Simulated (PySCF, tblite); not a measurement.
# C₄H₇ClO₂: tautomers, NMR shifts, electronic excitations

What do calculations give for the tautomers, NMR shifts, electronic excitations of C₄H₇ClO₂ (`O=C(O)CCCCl`)?

Computed with tblite 0.8.0 and PySCF 2.14.0 and routines of our own; the level stands in each step. Atoms count from 0.

### 1 The system as given

14 atoms, charge 0, multiplicity 1; geometry from: start built from the parent or by distance geometry.

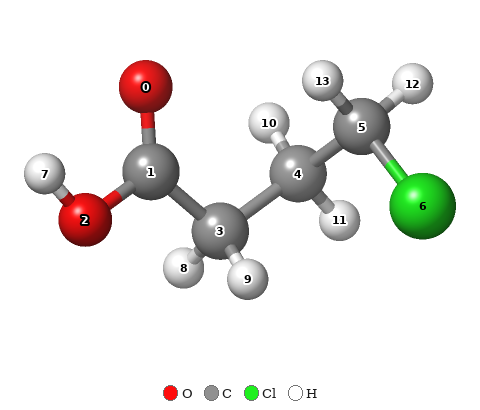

The starting geometry (oxygen red, carbon grey, chlorine green, hydrogen white).

### 2 Optimising the geometry with GFN2-xTB

What the job is given:

```
{"job": {"kind": "relax", "xc": "GFN2-xTB", "basis": "xTB"}, "charge": 0, "multiplicity": 1}
O      1.591300     0.595300     1.108500
C      1.461800     0.366800    -0.099200
O      2.409900     0.797000    -0.948900
C      0.391700    -0.430300    -0.772100
C     -0.727900    -0.856500     0.221000
C     -1.585500     0.303900     0.719500
Cl    -2.485800     1.100600    -0.591800
H      3.044500     1.311100    -0.396700
H      0.873100    -1.359400    -1.148800
H     -0.011600     0.127800    -1.588200
H     -0.295800    -1.377400     1.064600
H     -1.383000    -1.585100    -0.295200
H     -2.318800    -0.063800     1.467200
H     -0.965300     1.069100     1.215600
```

On the command line:

```console
$ OMP_NUM_THREADS=1 python redox_run.py task.json out
```

The driver reads the jobs from task.json and runs them one after another.

The log of the run:

```text
step      E/eV     max force
  0    -675.53513    2.357
  1    -675.58916    2.823
  2    -675.63674    0.565
  3    -675.64558    0.280
  4    -675.65642    0.280
  5    -675.66189    0.259
  6    -675.66648    0.174
  7    -675.66982    0.138
  8    -675.67176    0.100
  9    -675.67269    0.067
 10    -675.67337    0.071
 11    -675.67405    0.083
 12    -675.67477    0.073
 13    -675.67542    0.061
 14    -675.67598    0.062
 15    -675.67646    0.049
 16    -675.67688    0.049
 17    -675.67723    0.043
 18    -675.67750    0.045
 19    -675.67771    0.043
 20    -675.67788    0.034
 21    -675.67803    0.028
 22    -675.67813    0.026
 23    -675.67821    0.023
 24    -675.67827    0.020
 25    -675.67831    0.016
 26    -675.67834    0.015
 27    -675.67836    0.013
 28    -675.67838    0.012
 29    -675.67841    0.012
 30    -675.67843    0.011
 31    -675.67845    0.013
 32    -675.67848    0.015
 33    -675.67850    0.015
 34    -675.67852    0.011
 35    -675.67853    0.007
```

Step by step: (not every step is listed)

```tsv
step	energy from step 0 (eV)	largest force (eV/Å)
0	0.0000	2.3570
1	-0.0540	2.8228
2	-0.1016	0.5654
3	-0.1105	0.2800
4	-0.1213	0.2796
5	-0.1268	0.2587
6	-0.1313	0.1736
7	-0.1347	0.1379
8	-0.1366	0.1001
10	-0.1382	0.0708
12	-0.1396	0.0726
14	-0.1409	0.0622
16	-0.1418	0.0491
18	-0.1424	0.0447
20	-0.1427	0.0339
22	-0.1430	0.0262
24	-0.1431	0.0198
26	-0.1432	0.0153
28	-0.1432	0.0116
30	-0.1433	0.0110
31	-0.1433	0.0134
32	-0.1434	0.0153
33	-0.1434	0.0151
34	-0.1434	0.0109
35	-0.1434	0.0073
```

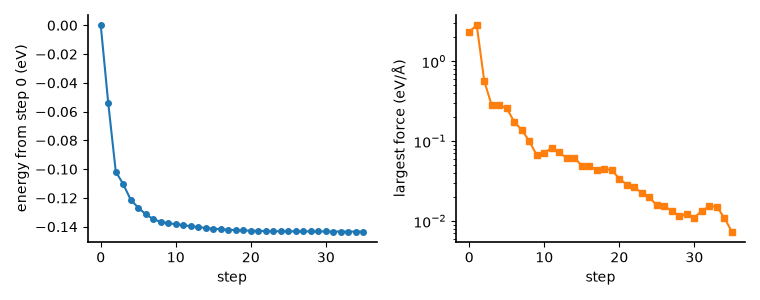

Energy and largest force along the relaxation.

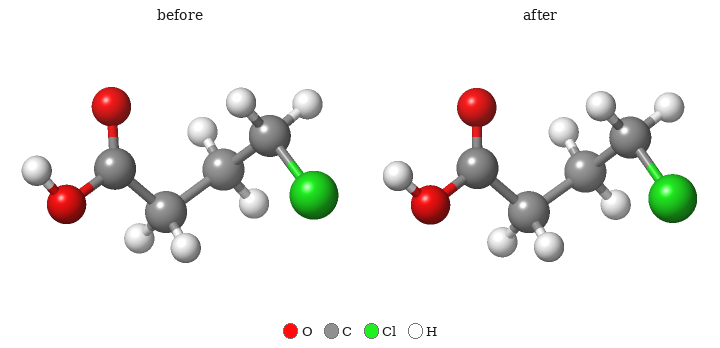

The geometry before (left) and after (right).

Close pairs (by a distance rule), those that changed most:

```tsv
bond	before (Å)	after (Å)	change (Å)
O0–C1	1.236	1.202	-0.034
C3–C4	1.556	1.526	-0.030
C3–H9	1.068	1.092	+0.024
C5–H12	1.110	1.090	-0.020
C3–H8	1.112	1.092	-0.020
C4–H11	1.107	1.091	-0.017
O2–H7	0.986	0.970	-0.016
C5–H13	1.103	1.089	-0.014
```

The final coordinates are the input of the step that follows.

### 3 Infrared spectrum with GFN2-xTB

What the job is given:

```
{"job": {"kind": "ir", "xc": "GFN2-xTB", "basis": "xTB"}, "charge": 0, "multiplicity": 1}
O      1.524552     0.585970     1.128922
C      1.455308     0.356284    -0.048452
O      2.370885     0.793131    -0.921812
C      0.376710    -0.440830    -0.736835
C     -0.727310    -0.880488     0.221005
C     -1.555983     0.290394     0.722976
Cl    -2.424954     1.078775    -0.624285
H      3.057295     1.306156    -0.466867
H      0.852507    -1.307422    -1.200122
H     -0.035403     0.172034    -1.541026
H     -0.279298    -1.365330     1.090730
H     -1.376933    -1.597214    -0.283076
H     -2.314293    -0.040999     1.431657
H     -0.924438     1.048593     1.182852
```

The log of the run:

```text
mode    cm-1     km/mol
  1      35.3      1.87
  2      48.7      1.88
  3     148.1      6.41
  4     191.9      3.76
  5     279.8      1.31
  6     379.5      4.15
  7     469.7     22.23
  8     510.4     19.55
  9     603.4     22.00
 10     655.3    166.42
 11     671.4     21.83
 12     799.1     46.15
 13     871.3     15.58
 14     916.6     11.14
 15     993.3      5.78
 16    1020.7      4.68
 17    1105.0    166.00
 18    1120.4      0.67
 19    1124.4      3.66
 20    1148.7    129.74
 21    1215.4     67.75
 22    1228.7      4.01
 23    1261.1     25.86
 24    1329.7     81.17
 25    1338.9      9.92
 26    1423.6     35.67
 27    1437.2      4.42
 28    1453.1      5.09
 29    1794.7    421.45
 30    2976.7      3.74
 31    2985.4     13.92
 32    2989.2      0.80
 33    2994.2     17.09
 34    2996.4     12.43
 35    3009.7      6.64
 36    3447.4     33.61
ZPE 280.972  H(298)-E 304.052  G(298)-E 194.788 kJ/mol  S 366.47 J/(mol K)
```

Which atoms move in the most intense modes:

```tsv
cm⁻¹	km/mol	atoms
655	166.4	H7 63 %, O2 12 %, C1 12 %
799	46.1	C5 13 %, H12 12 %, H11 10 %
1105	166.0	O2 23 %, H13 17 %, H7 13 %, C1 11 %
1149	129.7	H13 17 %, H7 16 %, O2 16 %
1215	67.8	H7 36 %, C1 36 %
1330	81.2	C3 32 %, H8 18 %, H9 18 %, H11 14 %
1424	35.7	H9 46 %, H8 43 %
1795	421.4	C1 63 %, O0 35 %
```

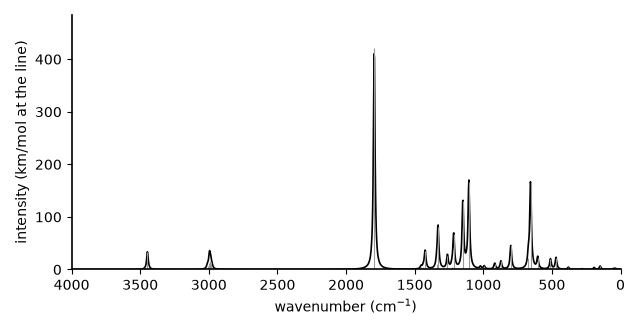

The infrared spectrum from these modes, unscaled. Lines are broadened to a width of 14 cm⁻¹ (Lorentzian).

### 4 Relaxing the molecule at PBE0-D3(BJ)/def2-SVP

Settings changed since step 3:

```diff
@@ -1,2 +1,2 @@
-{"job": {"kind": "ir", "xc": "GFN2-xTB", "basis": "xTB"}, "charge": 0, "multiplicity": 1}
+{"job": {"xc": "PBE0", "basis": "def2-SVP", "d3": "d3bj", "grid": 1, "kind": "geom"}, "charge": 0, "multiplicity": 1}
 O      1.524552     0.585970     1.128922
```

The log of the run:

```text
step   0  E = -766.46012612  max force = 0.013664
step   1  E = -766.46122619  max force = 0.001942
step   2  E = -766.46081806  max force = 0.003711
step   3  E = -766.46124023  max force = 0.001637
step   4  E = -766.46132130  max force = 0.000801
step   5  E = -766.46132347  max force = 0.000288
optimisation converged
```

Wall time 1.7 min (1 thread of AMD EPYC, shared host).

Step by step: (the energy doesn't fall at every step)

```tsv
step	energy from step 0 (eV)	largest force component (eV/Å)
0	0.0000	0.7026
1	-0.0299	0.0999
2	-0.0188	0.1908
3	-0.0303	0.0842
4	-0.0325	0.0412
5	-0.0326	0.0148
```

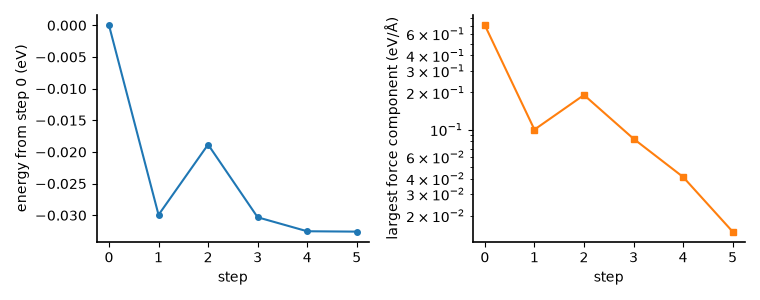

Energy and force, step by step.

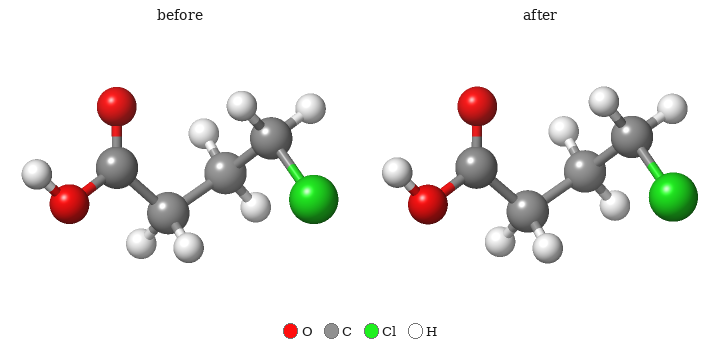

The geometry before (left) and after (right).

Close pairs (by a distance rule), those that changed most:

```tsv
bond	before (Å)	after (Å)	change (Å)
C4–H10	1.092	1.103	+0.011
C3–H9	1.092	1.102	+0.011
C3–H8	1.092	1.102	+0.010
C4–H11	1.091	1.101	+0.010
C5–H13	1.089	1.098	+0.009
C5–Cl6	1.787	1.795	+0.009
C5–H12	1.090	1.098	+0.008
C3–C4	1.526	1.518	-0.008
```

The final coordinates are the input of the step that follows.

```tsv
at the end point	value
point group (found at 0.08 Å tolerance)	C1
rotational constants (GHz, main isotopes)	4.027, 1.096, 1.042
dipole moment (D)	1.71
```

### 5 Single point (C₄H₇ClO₂): M06-2X/def2-TZVP

Geometry: PBE0-D3(BJ)/def2-SVP.

What the job is given:

```
{"job": {"kind": "sp", "xc": "M06-2X", "basis": "def2-TZVP", "grid": 3}, "charge": 0, "multiplicity": 1}
O      1.509638     0.666395     1.092825
C      1.460375     0.377860    -0.075910
O      2.394496     0.764080    -0.951946
C      0.383378    -0.443697    -0.729962
C     -0.721435    -0.862802     0.223063
C     -1.576055     0.282718     0.726495
Cl    -2.419041     1.128474    -0.613800
H      3.044914     1.280144    -0.451004
H      0.871488    -1.319694    -1.187425
H     -0.025686     0.139787    -1.571214
H     -0.279849    -1.352376     1.106903
H     -1.366139    -1.604002    -0.274162
H     -2.356597    -0.077150     1.409547
H     -0.966242     1.031431     1.248103
```

The log of the run:

```text
coarse grid: 54704 points
cycle   1  E = -767.1471961954  dE =  1.202e+00  |g| = 8.923e-01  |ddm| = 2.829e+00
cycle   2  E = -767.0376103223  dE =  1.096e-01  |g| = 1.251e+00  |ddm| = 1.670e+00
cycle   3  E = -767.3016290361  dE = -2.640e-01  |g| = 1.527e-01  |ddm| = 1.055e+00
cycle   4  E = -767.3051776627  dE = -3.549e-03  |g| = 7.325e-02  |ddm| = 1.594e-01
cycle   5  E = -767.3060868765  dE = -9.092e-04  |g| = 1.307e-02  |ddm| = 5.934e-02
cycle   6  E = -767.3061247694  dE = -3.789e-05  |g| = 4.710e-03  |ddm| = 1.440e-02
cycle   7  E = -767.3061302749  dE = -5.506e-06  |g| = 1.393e-03  |ddm| = 7.109e-03
final grid: 172176 points
cycle   8  E = -767.3081074829  dE = -1.107e-05  |g| = 2.786e-03  |ddm| = 1.894e-02
cycle   9  E = -767.3081072338  dE =  2.492e-07  |g| = 3.050e-03  |ddm| = 4.006e-03
cycle  10  E = -767.3081086885  dE = -1.455e-06  |g| = 6.245e-04  |ddm| = 2.465e-03
cycle  11  E = -767.3081087537  dE = -6.521e-08  |g| = 1.631e-04  |ddm| = 5.588e-04
cycle  12  E = -767.3081087584  dE = -4.689e-09  |g| = 7.068e-05  |ddm| = 1.891e-04
converged SCF energy = -767.3081087584
```

Wall time 67 s (1 thread of AMD EPYC, shared host); peak memory 0.78 GiB.

### 6 Single point (C4H7ClO2): M06-2X/def2-TZVP in diethylether

Geometry: PBE0-D3(BJ)/def2-SVP.

Settings changed since step 5:

```diff
@@ -1,2 +1,2 @@
-{"job": {"kind": "sp", "xc": "M06-2X", "basis": "def2-TZVP", "grid": 3}, "charge": 0, "multiplicity": 1}
+{"job": {"kind": "sp", "xc": "M06-2X", "basis": "def2-TZVP", "grid": 3, "solvent": "diethylether"}, "charge": 0, "multiplicity": 1}
 O      1.509638     0.666395     1.092825
```

The log of the run:

```text
final grid: 172176 points
cycle   1  E = -767.3164756407  dE = -5.373e-04  |g| = 2.115e-02  |ddm| = 1.782e-01
cycle   2  E = -767.3164479920  dE =  2.765e-05  |g| = 2.686e-02  |ddm| = 3.727e-02
cycle   3  E = -767.3165693007  dE = -1.213e-04  |g| = 3.229e-03  |ddm| = 1.926e-02
cycle   4  E = -767.3165713146  dE = -2.014e-06  |g| = 1.241e-03  |ddm| = 4.023e-03
cycle   5  E = -767.3165716777  dE = -3.631e-07  |g| = 5.125e-04  |ddm| = 1.890e-03
cycle   6  E = -767.3165717341  dE = -5.644e-08  |g| = 1.154e-04  |ddm| = 6.624e-04
cycle   7  E = -767.3165717372  dE = -3.059e-09  |g| = 3.698e-05  |ddm| = 1.319e-04
converged SCF energy = -767.3165717372
```

Wall time 69 s (1 thread of AMD EPYC, shared host); peak memory 0.85 GiB.

### 7 Single point (C₄H₇ClO₂): M06-2X/def2-TZVP in water

Geometry: PBE0-D3(BJ)/def2-SVP.

Settings changed since step 6:

```diff
@@ -1,2 +1,2 @@
-{"job": {"kind": "sp", "xc": "M06-2X", "basis": "def2-TZVP", "grid": 3, "solvent": "diethylether"}, "charge": 0, "multiplicity": 1}
+{"job": {"kind": "sp", "xc": "M06-2X", "basis": "def2-TZVP", "grid": 3, "solvent": "water"}, "charge": 0, "multiplicity": 1}
 O      1.509638     0.666395     1.092825
```

The log of the run:

```text
final grid: 172176 points
cycle   1  E = -767.3201981250  dE = -1.103e-03  |g| = 2.875e-02  |ddm| = 2.483e-01
cycle   2  E = -767.3201717417  dE =  2.638e-05  |g| = 3.529e-02  |ddm| = 5.318e-02
cycle   3  E = -767.3203804705  dE = -2.087e-04  |g| = 4.536e-03  |ddm| = 2.503e-02
cycle   4  E = -767.3203848442  dE = -4.374e-06  |g| = 1.896e-03  |ddm| = 6.699e-03
cycle   5  E = -767.3203857177  dE = -8.734e-07  |g| = 7.432e-04  |ddm| = 3.166e-03
cycle   6  E = -767.3203858333  dE = -1.156e-07  |g| = 1.557e-04  |ddm| = 9.302e-04
cycle   7  E = -767.3203858389  dE = -5.660e-09  |g| = 5.356e-05  |ddm| = 1.827e-04
converged SCF energy = -767.3203858389
```

Run time: 79 s. Hardware: 1 thread of AMD EPYC, shared host; peak memory 0.85 GiB.

### 8 Geometry optimisation with GFN2-xTB

This step treats C4H7ClO2, `OC(O)=CCCCl`.

What the job is given:

```
{"job": {"kind": "relax", "xc": "GFN2-xTB", "basis": "xTB"}, "charge": 0, "multiplicity": 1}
O      2.590500     0.735300    -0.688500
C      1.525100     0.046800    -0.164500
O      1.778700    -1.298300     0.070300
C      0.357900     0.615300     0.138500
C     -0.812300    -0.137200     0.774100
C     -1.941700    -0.400100    -0.247100
Cl    -2.736600     1.114800    -0.759700
H      2.300300     1.674300    -0.785600
H      2.689700    -1.418300    -0.232900
H      0.193900     1.657200    -0.020300
H     -0.491500    -1.099000     1.171100
H     -1.195700     0.440600     1.613000
H     -1.569200    -0.898100    -1.120200
H     -2.690400    -1.034300     0.207400
```

The log of the run:

```text
step      E/eV     max force
  0    -674.73129    1.664
  1    -674.80728    0.592
  2    -674.82480    0.352
  3    -674.83549    0.326
  4    -674.83865    0.223
  5    -674.84134    0.174
  6    -674.84352    0.101
  7    -674.84426    0.094
  8    -674.84522    0.084
  9    -674.84594    0.091
 10    -674.84669    0.065
 11    -674.84723    0.057
 12    -674.84761    0.051
 13    -674.84787    0.042
 14    -674.84814    0.037
 15    -674.84841    0.047
 16    -674.84868    0.043
 17    -674.84890    0.044
 18    -674.84909    0.038
 19    -674.84928    0.033
 20    -674.84947    0.041
 21    -674.84961    0.030
 22    -674.84970    0.023
 23    -674.84977    0.021
 24    -674.84985    0.026
 25    -674.84993    0.026
 26    -674.84999    0.019
 27    -674.85003    0.022
 28    -674.85008    0.020
 29    -674.85013    0.021
 30    -674.85017    0.020
 31    -674.85020    0.021
 32    -674.85024    0.024
 33    -674.85026    0.017
 34    -674.85029    0.011
 35    -674.85030    0.012
 36    -674.85032    0.017
 37    -674.85036    0.022
 38    -674.85040    0.022
 39    -674.85044    0.019
 40    -674.85048    0.016
 41    -674.85050    0.012
 42    -674.85052    0.012
 43    -674.85053    0.006
```

Step by step: (not every step is listed)

```tsv
step	energy from step 0 (eV)	largest force (eV/Å)
0	0.0000	1.6642
1	-0.0760	0.5916
2	-0.0935	0.3524
3	-0.1042	0.3261
4	-0.1074	0.2228
5	-0.1101	0.1743
6	-0.1122	0.1006
7	-0.1130	0.0938
8	-0.1139	0.0836
11	-0.1159	0.0573
14	-0.1168	0.0373
17	-0.1176	0.0441
20	-0.1182	0.0405
23	-0.1185	0.0211
26	-0.1187	0.0190
29	-0.1188	0.0208
32	-0.1190	0.0240
35	-0.1190	0.0116
38	-0.1191	0.0220
39	-0.1192	0.0188
40	-0.1192	0.0157
41	-0.1192	0.0122
42	-0.1192	0.0117
43	-0.1192	0.0063
```

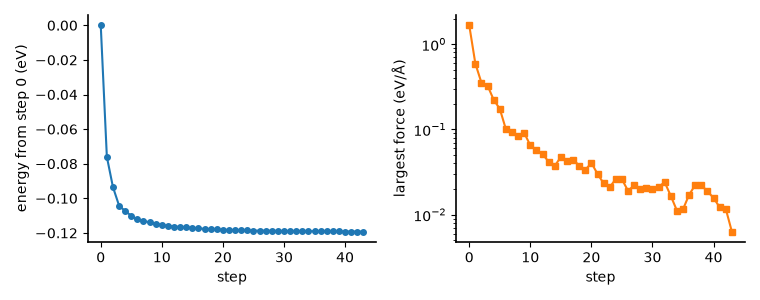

Energy and largest force along the relaxation.

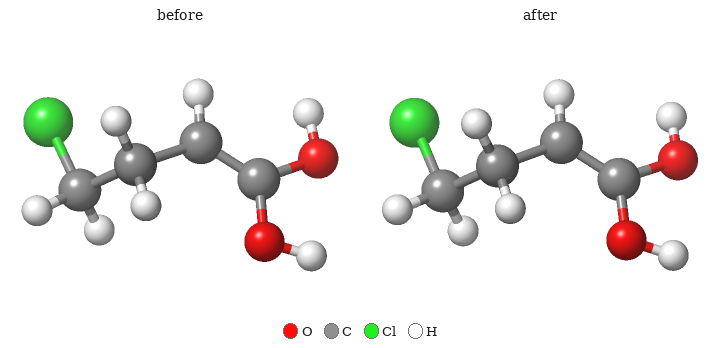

Before and after, at one scale.

Distances of close pairs at the start and the end, largest changes first:

```tsv
bond	before (Å)	after (Å)	change (Å)
C1–O2	1.389	1.350	-0.039
C3–C4	1.530	1.498	-0.031
O0–H7	0.988	0.962	-0.025
C4–C5	1.545	1.525	-0.021
C5–H12	1.072	1.090	+0.018
C3–H9	1.067	1.078	+0.011
C5–H13	1.081	1.090	+0.009
O0–C1	1.372	1.366	-0.006
```

The final coordinates are the input of the step that follows.

### 9 Vibrational analysis with GFN2-xTB

What the job is given:

```
{"job": {"kind": "ir", "xc": "GFN2-xTB", "basis": "xTB"}, "charge": 0, "multiplicity": 1}
O      2.545666     0.716931    -0.698196
C      1.490376     0.054930    -0.137441
O      1.773737    -1.248765     0.070468
C      0.329309     0.616456     0.185494
C     -0.810519    -0.151501     0.781960
C     -1.921958    -0.404431    -0.230473
Cl    -2.657344     1.129551    -0.769434
H      2.320282     1.639411    -0.854497
H      2.685309    -1.397112    -0.212036
H      0.168453     1.661965    -0.021696
H     -0.445436    -1.120335     1.125849
H     -1.220090     0.395698     1.634117
H     -1.533360    -0.895030    -1.122432
H     -2.725782    -0.998712     0.203985
```

The log of the run:

```text
mode    cm-1     km/mol
  1      24.4      1.74
  2      75.8      4.82
  3     144.3      7.29
  4     196.6      2.05
  5     295.0      4.08
  6     374.6     24.96
  7     418.5    148.52
  8     437.1     88.19
  9     486.2     41.96
 10     535.5      4.03
 11     578.1     73.85
 12     671.8     10.18
 13     761.7     28.50
 14     819.0      2.80
 15     932.1     69.64
 16     982.6     26.27
 17    1023.8     33.20
 18    1108.8     39.73
 19    1121.6     22.79
 20    1125.5    110.82
 21    1149.8     33.54
 22    1198.5     25.32
 23    1251.8     49.31
 24    1275.1    224.77
 25    1308.7     81.11
 26    1351.4     76.95
 27    1433.3      2.46
 28    1452.4      5.09
 29    1764.9    344.82
 30    2969.1     16.33
 31    2979.3      9.79
 32    2990.4     12.32
 33    2997.3     12.89
 34    3106.3     23.72
 35    3517.7     65.42
 36    3564.9     19.08
ZPE 277.677  H(298)-E 301.772  G(298)-E 190.596 kJ/mol  S 372.89 J/(mol K)
```

Which atoms move in the most intense modes:

```tsv
cm⁻¹	km/mol	atoms
418	148.5	H7 56 %
437	88.2	O0 23 %, H7 20 %, H8 15 %, O2 12 %
578	73.8	C1 70 %, C3 13 %
1126	110.8	H8 46 %, H7 16 %, O0 15 %, C1 12 %
1275	224.8	C1 21 %, H11 20 %, H8 15 %
1309	81.1	H11 31 %, C1 18 %, C4 17 %
1351	77.0	H9 24 %, C1 21 %, H10 14 %, C4 12 %
1765	344.8	C1 55 %, C3 39 %
```

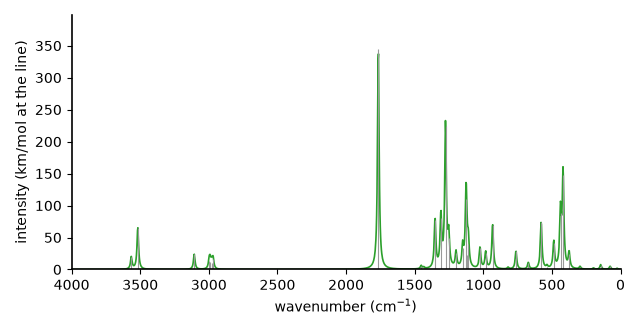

The infrared spectrum from these modes, unscaled. Lines are broadened to a width of 14 cm⁻¹ (Lorentzian).

(Part 1 of 3 ends here.)
